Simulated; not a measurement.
# NbSi2N4 monolayer in a perpendicular field

What dipole does a perpendicular field induce in the NbSi2N4 monolayer? A positive field points along +c.

Main program and level: unnamed code; plane-wave DFT, PBE-D3(BJ), built-in PAW.

**1. The structure**

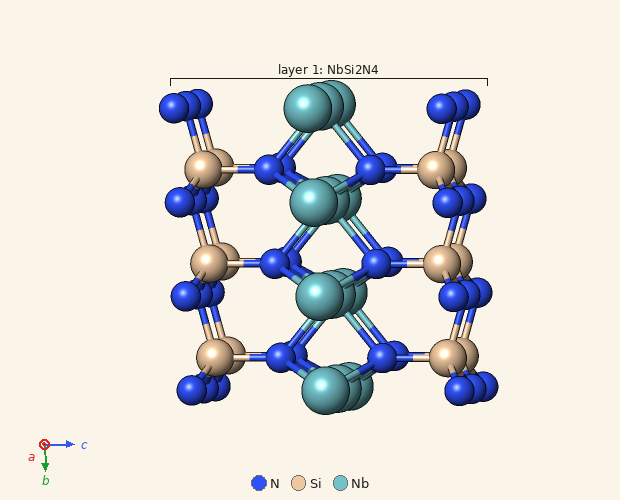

Start, viewed from the side, with the c axis across the page; nitrogen blue, silicon light orange, niobium teal. 2×3×1 cells are drawn. Bonds to atoms that aren't drawn are left out. Some periodic images of atoms are drawn too.

The cell holds 7 atoms: 4 N, 2 Si and 1 Nb. Cell: a = 2.920 Å, b = 2.920 Å, c = 45.359 Å, α = 90.0°, β = 90.0°, γ = 120.0°. Vacuum lies along c.

Structure file:

```xyz
7
Lattice="2.9200 0.0000 0.0000 -1.4600 2.5288 0.0000 0.0000 0.0000 45.3587" Properties=species:S:1:pos:R:3
N     0.0000    0.0000   19.1000
Si    0.0000    1.6859   19.5694
N     0.0000    1.6859   21.3194
Nb    0.0000    0.0000   22.6794
N     0.0000    1.6859   24.0393
Si    0.0000    1.6859   25.7893
N     0.0000    0.0000   26.2587
```

**2. Relaxing the slab**

The starting cell is a guess, so the in-plane lattice and the atoms are relaxed first, with the slab cut off from its images along the normal.

input.yaml

```yaml
crystal:
  lattice:
    - [2.92, 0.0, 0.0]
    - [-1.46, 2.5287941791, 0.0]
    - [0.0, 0.0, 45.3587341686]
  atoms:
    - { symbol: "N", position: [0.0, 0.0, 0.4210875888] }
    - { symbol: Si, position: [0.3333333333, 0.6666666667, 0.4314369138] }
    - { symbol: "N", position: [0.3333333333, 0.6666666667, 0.4700182373] }
    - { symbol: Nb, position: [0.0, 0.0, 0.5], spin: 1.0 }
    - { symbol: "N", position: [0.3333333333, 0.6666666667, 0.5299817627] }
    - { symbol: Si, position: [0.3333333333, 0.6666666667, 0.5685630862] }
    - { symbol: "N", position: [0.0, 0.0, 0.5789124112] }
  periodic: [true, true, false]
magnetization:
  spin_polarized: true
kpoints:
  mp_grid: { grid: [12, 12, 1] }
hamiltonian:
  xc: pbe
  dispersion: d3bj
scf:
  occupations: { method: fermi_dirac, width: 0.05 }
  convergence: { dr2_threshold: 1.0e-09 }
relax:
  f_tol: 0.004
  max_steps: 90
  cell: {}
output:
  write_potential: true
  write_density: true
  volumetric_format: npy
```

Started as:

```console
$ dft run input.yaml --threads 2 --pin off --max-ram 3072MiB --backend cpu --events-out ev --progress --plain --runs-dir out
```

Numbers of over 12 decimals in the logs are rounded to 6 here.

The log of the run:

```text
Warning: relax.cell: scf.convergence.dr2_threshold = 1e-9 eV is looser than the 2.37753844499e-10 eV advised for a relaxation that steers and ends on the stress (1e-10 eV for each atom of the cell: 7, times the square of relax.cell.stress_2d_tol = 0.05 N/m over 17.2 Å (the atoms' height at the walk's start and 5 Å past either face), 2.914e-2 GPa, over a crystal's default 0.05). What an SCF threshold leaves in a stress goes as its square root, and in the free energy as the threshold itself, and one threshold admits the most on a small cell: [figures from the program's tests cut] Set scf.convergence.dr2_threshold to 2.37753844499e-10 eV or tighter. [rest of the remark cut]
Engine: dft, x86_64-unknown-linux-gnu
Pseudopotentials: kind: paw
Pseudopotential: N, paw, valence charge 5, recommended cutoff 420 eV (normal), N.paw
Pseudopotential: Si, paw, valence charge 4, recommended cutoff 420 eV (normal), Si.paw
Pseudopotential: Nb, paw, valence charge 13, recommended cutoff 420 eV (normal), Nb.paw
Functional definition: PBE
  parameter kappa = 0.804
  parameter beta = 0.066725
  exchange = pbe_x(kappa = kappa, mu = beta*pi^2/3)
  correlation = pbe_c(beta = beta)
Crystal: 7 atoms, lattice volume = 334.932 Å³
Basis set: ecut = 420 eV, 6499 PW (Γ), exchange–correlation on 40×40×640 points (8 copies of the dense FFT grid, shifted against one another)
Bands: 28, of which v1, the nominal top of the filled ones, is band 21 counted from 1 (20 counted from 0)
Symmetry: 12 space group operations
Space group: P-6m2 (ITA 187), of the structure as read, at distance tolerance 6.9e-5 Å
Magnetic group: BNS 187.209 (UNI 1439), of the structure as read, at distance tolerance 6.9e-5 Å
k-points: 19 of 144 (time reversal used)
Non-local potential: N, projectors of the file, l = 0: 2, l = 1: 2, l = 2: 1
Non-local potential: Si, projectors of the file, l = 0: 2, l = 1: 2, l = 2: 2
Non-local potential: Nb, projectors of the file, l = 0: 3, l = 1: 2, l = 2: 2, l = 3: 1
PAW form: soft (Blöchl's): semilocal exchange-correlation on the pseudo side does not see the compensation charge
PAW one-centre angular grid: N, 110 points (default); XC on 64 Gauss nodes
PAW one-centre angular grid: Si, 110 points (default); XC on 64 Gauss nodes
PAW one-centre angular grid: Nb, 590 points (default); XC on 64 Gauss nodes
Initial density: superposition of atomic densities (neutral atoms: chi_scale 0, normalization atom)
Starting moments: Σ|m| = 1 μB on 1 of 7 sites
Initial wavefunctions: pseudopotential atomic-orbital guess
Functional: x = pbe(κ = 0.804, μ = 0.219515), c = pbe(β = 0.066725)
SCF iter   1: F=—  HF=-7376.126603 eV  |F-HF|=—  |Δ(HF+E_count)|=         —  Δρ=4.54e-2 (↑4.54e-2 ↓4.50e-2)  dr2=3.23e1  dr2_m=4.11e-2  M=0.817 μB ∫|m|=0.858 μB  β_m=0.30  ethr=3.10e-3  ⟨swp⟩=14.6  Hψ=9608  notcnv=0  defer=6
Mixer restart at iter 1: flushing history
preconditioner: auto → LDOS  [metal: Δε(μ)=0.054 eV  Ē_g=13.174 eV  σ=0.050 eV  W_gap=0.26  n_scr=26 (ndim 8)  ℏωp=11.7 eV  f_vac=0.754  D(μ)=1.26/eV (n_scr^D=10)]
spin=Collinear: LDOS preconditioning applied to the charge; magnetization (m = ρ↑ − ρ↓) channel mixes plain (no charge-response kernel on spin).
SCF iter   2: F=—  HF=-7368.931207 eV  |F-HF|=—  |Δ(HF+E_count)|=    7.20e0  Δρ=1.84e-2 (↑1.84e-2 ↓1.83e-2)  dr2=5.53e0  dr2_m=1.90e-2  M=0.826 μB ∫|m|=0.863 μB  β_m=0.39  ethr=3.10e-3  ⟨swp⟩=5.2  Hψ=3781  notcnv=0  defer=52
SCF iter   3: F=—  HF=-7367.971551 eV  |F-HF|=—  |Δ(HF+E_count)|=   9.60e-1  Δρ=7.60e-3 (↑7.27e-3 ↓7.60e-3)  dr2=4.04e-1  dr2_m=4.59e-3  M=0.820 μB ∫|m|=0.850 μB  β_m=0.56  ethr=3.10e-3  ⟨swp⟩=5.0  Hψ=3123  notcnv=0  defer=51
SCF iter   4: F=—  HF=-7367.971229 eV  |F-HF|=—  |Δ(HF+E_count)|=   3.22e-4  Δρ=1.84e-3 (↑1.66e-3 ↓1.84e-3)  dr2=3.32e-2  dr2_m=5.37e-4  M=0.835 μB ∫|m|=0.851 μB  β_m=0.58  ethr=9.84e-4  ⟨swp⟩=3.7  Hψ=2056  notcnv=0  defer=48
SCF iter   5: F=—  HF=-7367.976322 eV  |F-HF|=—  |Δ(HF+E_count)|=         —  Δρ=6.28e-4 (↑5.50e-4 ↓6.28e-4)  dr2=1.84e-3  dr2_m=2.54e-4  M=0.853 μB ∫|m|=0.865 μB  β_m=0.58  ethr=8.11e-5  ⟨swp⟩=3.3  Hψ=2757  notcnv=0  defer=48
SCF iter   6: F=—  HF=-7367.978253 eV  |F-HF|=—  |Δ(HF+E_count)|=   1.93e-3  Δρ=4.50e-4 (↑3.41e-4 ↓4.50e-4)  dr2=6.15e-4  dr2_m=2.22e-4  M=0.873 μB ∫|m|=0.885 μB  β_m=0.79  ethr=4.48e-6  ⟨swp⟩=3.3  Hψ=2299  notcnv=0  defer=48
SCF iter   7: F=—  HF=-7367.980724 eV  |F-HF|=—  |Δ(HF+E_count)|=   2.47e-3  Δρ=2.25e-4 (↑1.79e-4 ↓2.25e-4)  dr2=6.76e-5  dr2_m=1.16e-4  M=0.915 μB ∫|m|=0.927 μB  β_m=0.89  ethr=1.50e-6  ⟨swp⟩=3.1  Hψ=2346  notcnv=0  defer=48
SCF iter   8: F=—  HF=-7367.981106 eV  |F-HF|=—  |Δ(HF+E_count)|=   3.82e-4  Δρ=5.78e-5 (↑5.78e-5 ↓5.01e-5)  dr2=3.79e-5  dr2_m=4.02e-6  M=0.936 μB ∫|m|=0.949 μB  β_m=0.83  ethr=1.65e-7  ⟨swp⟩=4.6  Hψ=2849  notcnv=0  defer=48
SCF iter   9: F=—  HF=-7367.981473 eV  |F-HF|=—  |Δ(HF+E_count)|=   3.67e-4  Δρ=3.01e-5 (↑1.86e-5 ↓3.01e-5)  dr2=7.87e-6  dr2_m=1.18e-6  M=0.937 μB ∫|m|=0.950 μB  β_m=0.77  ethr=9.25e-8  ⟨swp⟩=3.9  Hψ=2513  notcnv=0  defer=48
SCF iter  10: F=—  HF=-7367.981475 eV  |F-HF|=—  |Δ(HF+E_count)|=   1.44e-6  Δρ=1.13e-5 (↑9.06e-6 ↓1.13e-5)  dr2=2.31e-7  dr2_m=2.68e-7  M=0.938 μB ∫|m|=0.951 μB  β_m=0.82  ethr=1.92e-8  ⟨swp⟩=3.3  Hψ=2226  notcnv=0  defer=48
SCF iter  11: F=—  HF=-7367.981475 eV  |F-HF|=—  |Δ(HF+E_count)|=   6.58e-7  Δρ=2.39e-6 (↑2.39e-6 ↓2.21e-6)  dr2=1.99e-8  dr2_m=1.29e-8  M=0.938 μB ∫|m|=0.951 μB  β_m=0.82  ethr=5.63e-10  ⟨swp⟩=3.2  Hψ=2465  notcnv=0  defer=48
SCF iter  12: F=—  HF=-7367.981475 eV  |F-HF|=—  |Δ(HF+E_count)|=   1.69e-8  Δρ=8.12e-7 (↑6.84e-7 ↓8.12e-7)  dr2=3.77e-9  dr2_m=1.14e-9  M=0.938 μB ∫|m|=0.951 μB  β_m=0.82  ethr=4.87e-11  ⟨swp⟩=3.6  Hψ=2604  notcnv=0  defer=48
SCF iter  13: F=-7367.981475 eV  HF=-7367.981475 eV  |F-HF|=8.67e-9  |Δ(HF+E_count)|=   2.22e-8  Δρ=2.64e-7 (↑2.47e-7 ↓2.64e-7)  dr2=5.32e-10  dr2_m=7.20e-11  M=0.938 μB ∫|m|=0.951 μB  ethr=2.44e-12  ⟨swp⟩=10.3  Hψ=9725  notcnv=0
SCF 1 converged in 13 iterations: F = -7367.981475 eV  dr2 = 5.32e-10
  greatest PAW one-centre occupation: 0.999 electrons in one spin orbital (limit 2), on the Nb atom at site 3 (counted from 0), in its partial waves of l = 0
relax step   1: F+E_penalty+E_count = -7367.98147548 eV  Δ(F+E_penalty+E_count) = +0.000e0 eV  max|allowed force component| = 1.862e0 eV/Å  Δτ_max = 0.0000 Å  P = +4.957 N/m  Ω = 334.932 Å³  fix = [c, alpha, beta]  reactions: c +0.000 N/m  (13 SCF iters, accepted)
Crystal: 7 atoms, lattice volume = 341.444 Å³
[...]
relax step   5: F+E_penalty+E_count = -7368.24701865 eV  Δ(F+E_penalty+E_count) = -5.597e-4 eV  max|allowed force component| = 4.989e-3 eV/Å  Δτ_max = 0.0030 Å  P = +0.007 N/m  Ω = 341.758 Å³  energy of the carried Pulay correction = -4.342e-3 eV  fix = [c, alpha, beta]  reactions: c +0.000 N/m  (8 SCF iters, accepted)
[...]
relax step   6: F+E_penalty+E_count = -7368.24701414 eV  Δ(F+E_penalty+E_count) = +4.510e-6 eV  max|allowed force component| = 7.332e-5 eV/Å  Δτ_max = 0.0001 Å  P = +0.000 N/m  Ω = 341.766 Å³  energy of the carried Pulay correction = -4.347e-3 eV  fix = [c, alpha, beta]  reactions: c +0.000 N/m  (5 SCF iters, accepted)
[...]
relax step   7: F+E_penalty+E_count = -7368.25193638 eV  Δ(F+E_penalty+E_count) = -4.922e-3 eV  max|allowed force component| = 2.733e-4 eV/Å  Δτ_max = 0.0000 Å  P = +0.135 N/m  Ω = 341.766 Å³  fix = [c, alpha, beta]  reactions: c +0.000 N/m  stress off target by 1.35e-1 N/m on what of the cell is left free  SCF on the basis re-selected at this cell (its energy is not comparable with the rows above)  (6 SCF iters)
[...]
relax step   8: F+E_penalty+E_count = -7368.25186014 eV  Δ(F+E_penalty+E_count) = +7.624e-5 eV  max|allowed force component| = 4.355e-4 eV/Å  Δτ_max = 0.0003 Å  P = +0.002 N/m  Ω = 341.905 Å³  energy of the carried Pulay correction = -8.931e-5 eV  fix = [c, alpha, beta]  reactions: c +0.000 N/m  (6 SCF iters, accepted)
iter 1 solved again at ethr=1.41e-7 eV; its pass at ethr=3.10e-3 eV (dr2=5.78e-5 eV) is discarded
SCF iter   1: F=—  HF=-7368.251903 eV  |F-HF|=—  |Δ(HF+E_count)|=         —  Δρ=9.26e-7 (↑8.90e-7 ↓9.26e-7)  dr2=3.28e-9  dr2_m=7.12e-11  M=0.864 μB ∫|m|=0.880 μB  β_m=0.65  ethr=1.41e-7  ⟨swp⟩=7.4  Hψ=15990  notcnv=0
eigensolver tolerance schedule: the retry pair's looser diagonalisation over-reported the residual by 17611.78 of it (diagonalisation noise at 4.04 of the residual, at the tolerance the schedule requests for it); recorded, not acted on — ethr = c·dr2/N_el stays at c = 1.0e-1
preconditioner: auto → LDOS  [metal: Δε(μ)=0.088 eV  Ē_g=11.863 eV  σ=0.050 eV  W_gap=0.40  n_scr=26 (ndim 8)  ℏωp=11.5 eV  f_vac=0.768  D(μ)=1.42/eV (n_scr^D=12)]
spin=Collinear: LDOS preconditioning applied to the charge; magnetization (m = ρ↑ − ρ↓) channel mixes plain (no charge-response kernel on spin).
SCF iter   2: F=—  HF=-7368.251969 eV  |F-HF|=—  |Δ(HF+E_count)|=   6.64e-5  Δρ=5.61e-7 (↑5.25e-7 ↓5.61e-7)  dr2=3.00e-9  dr2_m=1.98e-11  M=0.864 μB ∫|m|=0.880 μB  β_m=0.37  ethr=8.01e-12  ⟨swp⟩=7.1  Hψ=4965  notcnv=0
SCF iter   3: F=—  HF=-7368.251969 eV  |F-HF|=—  |Δ(HF+E_count)|=  2.91e-10  Δρ=3.81e-7 (↑3.64e-7 ↓3.81e-7)  dr2=5.61e-10  dr2_m=8.40e-12  M=0.864 μB ∫|m|=0.880 μB  β_m=0.69  ethr=7.33e-12  ⟨swp⟩=2.2  Hψ=1543  notcnv=0
SCF iter   4: F=-7368.251969 eV  HF=-7368.251969 eV  |F-HF|=3.27e-10  |Δ(HF+E_count)|=  8.55e-10  Δρ=1.15e-7 (↑1.12e-7 ↓1.15e-7)  dr2=1.10e-10  dr2_m=5.78e-13  M=0.864 μB ∫|m|=0.880 μB  ethr=1.37e-12  ⟨swp⟩=15.7  Hψ=10439  notcnv=0
SCF 9 converged in 4 iterations: F = -7368.251969 eV  dr2 = 1.10e-10
relax step   9: F+E_penalty+E_count = -7368.25196908 eV  Δ(F+E_penalty+E_count) = -1.089e-4 eV  max|allowed force component| = 4.544e-4 eV/Å  Δτ_max = 0.0000 Å  P = +0.003 N/m  Ω = 341.905 Å³  fix = [c, alpha, beta]  reactions: c +0.000 N/m  stress off target by 2.95e-3 N/m on what of the cell is left free  SCF on the basis re-selected at this cell (its energy is not comparable with the rows above)  (4 SCF iters)
basis re-selected at this cell: Δ(F+E_penalty+E_count) = -1.089e-4 eV, ΔP = +0.001 N/m vs the last step (what re-selecting the basis moved, of the pressure what is left beyond the Pulay correction that the steps carried, after the strain that the cell walked since its last selection, with what the two solves' SCF thresholds leave and, on support functions, any second-order correction that the steps lacked; it is no m [...]
WARN: The output density's exchange-correlation potential varies sharply where the density is thin. Do not read a vacuum level from v_tot or v_xc, or from such a field of the output density. On a cell that repeats whose density bears no net charge and no dipole along the vacuum's axis use v_es (v_loc + v_h of the components); under efield.dipole_correction with no amplitude use v_es + v_field, which holds any externa [...]
SCF converged after 4 iterations
Magnetization: 0.8639 μB (20.9320 up, 20.0680 down)
Absolute magnetization: 0.8808 μB (∫|ρ↑−ρ↓|, with the PAW one-centre terms)
Spin contamination: 0.0038 ħ² per cell (⟨S²⟩ above its minimum at these occupations)
Per-site moments (μB) at R_I (Å): [(0.00797996, 0.732723), (0.00365232, 0.720719), (0.00695606, 0.720719), (0.351967, 0.873160), (0.00695606, 0.720719), (0.00365232, 0.720719), (0.00797996, 0.732723)]
Free energy (F): -7368.251969 eV
Harris-Foulkes:  -7368.251969 eV  (|F-HF|=3.27e-10)
Internal energy: -7368.240065 eV  (E = F + TS)
E sigma→0 (E₀):  -7368.246017 eV
Entropy (-TS):   -0.011904 eV (-1.701 meV/atom)
Fermi energy:    -5.447453 eV
--- Per-component energies (eV) ---
  E_band       = -762.098854
  E_kinetic    = 1019.681052
  E_local      = -176782.110739  (includes V_loc(G=0)·N_el)
  E_nonlocal   = 346.839211
  E_hartree    = 87731.418514
  E_xc         = -532.298649
  E_vxc        = -620.153866  (∫ρ·V_xc dr)
  E_paw        = -4608.303899  (= ΣΔE_a)
  E_vpaw       = -189.193439  (= ΣTr[D̂ρ^β])
  E_aug_tail   = 0.000419  (compensation charges beyond the density's cutoff)
  E_ewald      = 85458.398913
  E_disp       = -1.864887  (pairwise vdW)
  E_smearing   = -0.011904  (= −TS)
  E_closure    = -0.000000  (closes the sum)
  Σ components = -7368.251969   (vs F -7368.251969, Δ=0.00e0)
--- Forces (eV/Å), atoms counted from 1 ---
  atom   1  N      0.00000000     0.00000000    -0.00013087
  atom   2  Si     0.00000000    -0.00000000     0.00045440
  atom   3  N     -0.00000000     0.00000000    -0.00009516
  atom   4  Nb     0.00000000     0.00000000     0.00000000
  atom   5  N     -0.00000000     0.00000000     0.00009516
  atom   6  Si     0.00000000    -0.00000000    -0.00045440
  atom   7  N      0.00000000     0.00000000     0.00013087
  max |Σ_I F_I| component: 5.18e-16 eV/Å
--- 2D stress c σ (N/m, compression-positive) ---
        0.002954      -0.000000       0.000000
        0.000000       0.002954       0.000000
        0.000000       0.000000       0.000000
  P = ½ c Tr σ = 0.0030 N/m
--- Band table (eV; the first three rows and the last of 38) ---
  k-point 0 ↑: bands = [... 17 lower, -7.5962, -7.5962, -7.5711, -5.1576, -2.1389, -2.1389, -1.6696, -1.6655, ... 3 higher]
  k-point 1 ↑: bands = [... 17 lower, -7.8313, -7.7283, -7.3674, -5.2256, -2.4182, -2.1406, -1.8513, -1.3442, ... 3 higher]
  k-point 2 ↑: bands = [... 17 lower, -8.0645, -8.0563, -7.4051, -5.6051, -2.4660, -2.1225, -1.8585, -0.8584, ... 3 higher]
  k-point 18 ↓: bands = [... 17 lower, -9.1029, -7.2620, -6.5366, -4.7340, -2.1759, -1.4849, -0.1773, 0.1170, ... 3 higher]
  the weakly bound empty levels are not read free of the cell's end (no_gap_told)
--- Relaxed structure (7 steps of the walk, 7 accepted, 2 SCFs on fresh bases) ---
  F+E_penalty+E_count = -7368.25196908 eV   max|allowed force component| = 4.544e-4 eV/Å   (the final SCF, on the basis selected at the relaxed cell)
  cell:  # Å, volume = 341.9054 Å³
    - [2.950239, 1.6786004900822587e-18, 0]
    - [-1.475119, 2.554982, 0]
    - [0, 0, 45.3587341686]
  atoms:
    - { symbol: N, position: [1.012019907420562e-17, -5.135725556199063e-17, 0.422665] }
    - { symbol: Si, position: [0.333333, 0.666667, 0.433774] }
    - { symbol: N, position: [0.333333, 0.666667, 0.472294] }
    - { symbol: Nb, position: [1.0573552618554962e-17, -5.135725556199063e-17, 0.500000] }
    - { symbol: N, position: [0.333333, 0.666667, 0.527706] }
    - { symbol: Si, position: [0.333333, 0.666667, 0.566226] }
    - { symbol: N, position: [1.102690616290436e-17, -5.135725556199063e-17, 0.577335] }
```

Elapsed: 2.7 min, on 2 threads of Intel Xeon Platinum 8559C (Emerald Rapids), shared host; peak memory 0.72 GiB; 5.2 min of CPU time.

The steps of the relaxation:

```tsv
step	energy less that of the first step (eV)	largest force component (eV/Å)	volume (Å³)
1	0.0000	1.8621	334.93
2	-0.1915	1.0732	341.44
3	-0.2611	0.2547	340.28
4	-0.2650	0.1132	341.07
5	-0.2655	0.0050	341.76
6	-0.2655	0.0001	341.77
7*	-0.2705	0.0003	341.77
8	-0.2704	0.0004	341.91
9*	-0.2705	0.0005	341.91
```

Relaxation steps marked * repeat the geometry before them on a plane-wave basis chosen anew for their cell, so energy and pressure can jump there.

The run keeps the 12 symmetry operations that it works with, so distortions that break them were not tested.

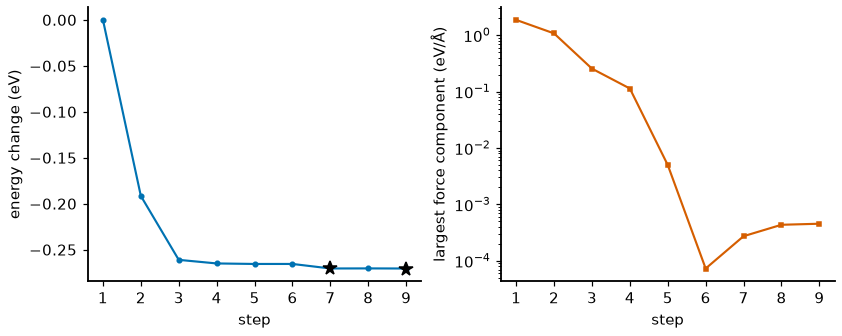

Energy and largest force along the relaxation. Stars mark steps on a basis chosen anew.

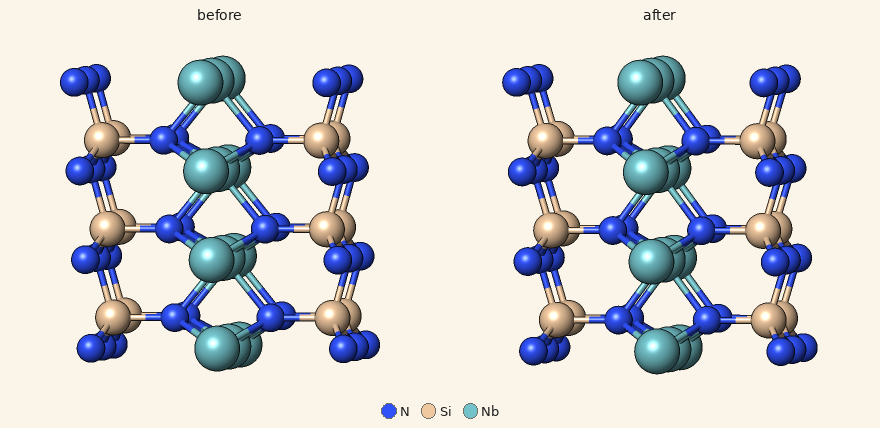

Before and after, at one scale. Bonds to atoms that aren't drawn are left out.

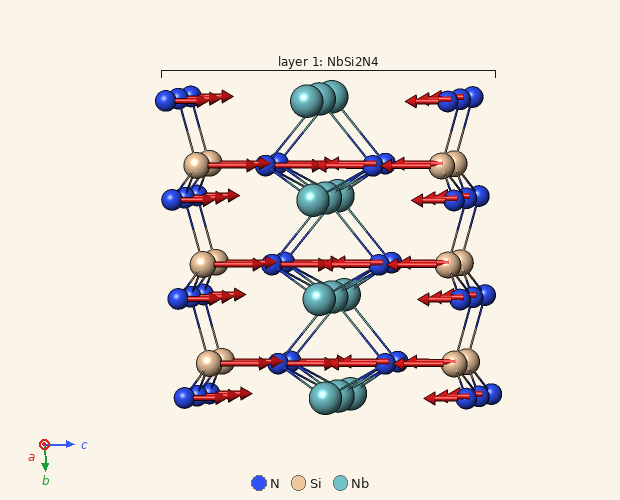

Displacements in the relaxation, exaggerated, measured against the changing cell; the longest in the cell stands for 0.11 Å. Bonds to atoms that aren't drawn are left out. 2×3×1 cells are drawn. Some periodic images of atoms are drawn too.

```tsv
cell as run	before	after	change
a (Å)	2.920	2.950	+1.0 %
b (Å)	2.920	2.950	+1.0 %
```

The atoms that moved most (Å, along periodic axes as changes of fractional coordinates times the final cell, across vacuum about the mean position):

```tsv
atom	dx	dy	dz	length
Si6	0.000	0.000	-0.106	0.106
Si2	0.000	0.000	0.106	0.106
N5	0.000	0.000	-0.103	0.103
N3	0.000	0.000	0.103	0.103
N1	0.000	0.000	0.072	0.072
N7	0.000	0.000	-0.072	0.072
```

The relaxed structure:

```xyz
7
Lattice="2.9502 0.0000 0.0000 -1.4751 2.5550 0.0000 0.0000 0.0000 45.3587" Properties=species:S:1:pos:R:3
N     0.0000    0.0000   19.1715
Si    0.0000    1.7033   19.6755
N     0.0000    1.7033   21.4227
Nb    0.0000    0.0000   22.6794
N     0.0000    1.7033   23.9361
Si    0.0000    1.7033   25.6833
N     0.0000    0.0000   26.1872
```

This step gave:

```
energy at zero smearing : -7368.2460 eV
total moment            : 0.8639 μB
site moments            : 0.007980, 0.003652, 0.006956, 0.3520, 0.006956, 0.003652, 0.007980 μB
```

Site moment by atom:

```tsv
atom	site moment (μB)
N1	0.008
Si2	0.004
N3	0.007
Nb4	0.352
N5	0.007
Si6	0.004
N7	0.008
```

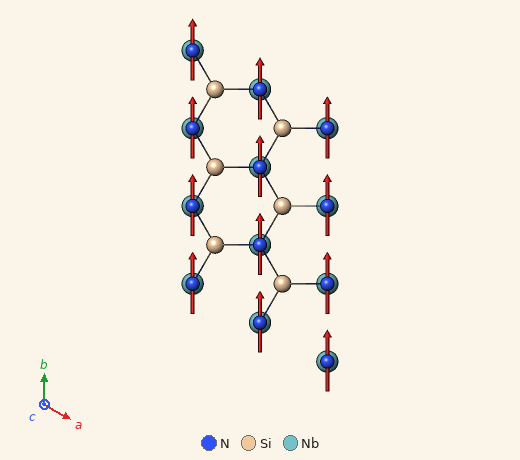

Site moment as arrows, the longest 0.352 μB. Up and down stand for the sign. Arrows give size and sign along the axis of quantisation, drawn up and down the page. Bonds to atoms that aren't drawn are left out. 2×3×1 cells are drawn. Some periodic images of atoms are drawn too.

The lattice constant a goes from 2.920 to 2.950 Å.

(Continued in part 2 of 3.)

[Logs are printed without paths, hosts, clocks, repeated set-up lines and the standing remarks that a program may print on its own settings, such as how far it seeks lower states.]

[Hosts, paths, dates, database ids (printed as entryN), source tags and the programs' standing remarks are cut or masked in the printed files.]

[Maps of the electrostatic potential energy from the program leave out the sawtooth potential of an applied field or a dipole correction, so their vacuum need not be flat; planar profiles and work functions include it.]
